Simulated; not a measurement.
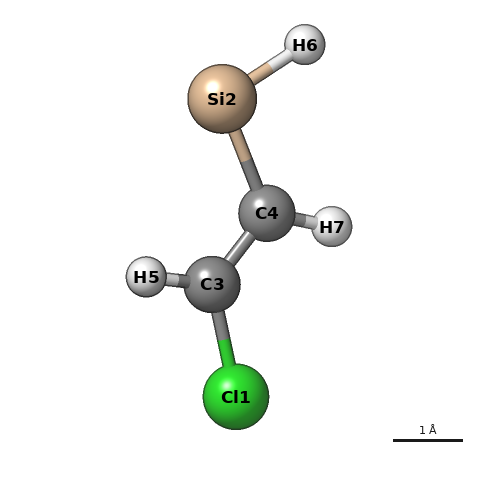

Orthographic view with a scale bar. The geometry was computed by an optimisation with PBE0-D4/def2-TZVP. No frequency run is at hand to confirm it as a minimum.

Write Cartesian coordinates in Å in the frame of the picture: x to the right, y up, z towards the viewer, origin at the mean of the atomic positions.

```xyz
7
C2H3ClSi
Cl  -0.14  -2.57  -0.25
Si  -0.34   1.77   0.40
C   -0.49  -0.94   0.13
C    0.31   0.10  -0.14
H   -1.45  -0.82   0.63
H    0.86   2.56  -0.11
H    1.25  -0.09  -0.65
```

Cost: the PBE0-D4/def2-TZVP run behind this (7 atoms in its input) took 20 s of wall time on 2 threads of AMD EPYC 7B13. The host was shared, so the time is rough. The program was a development build.
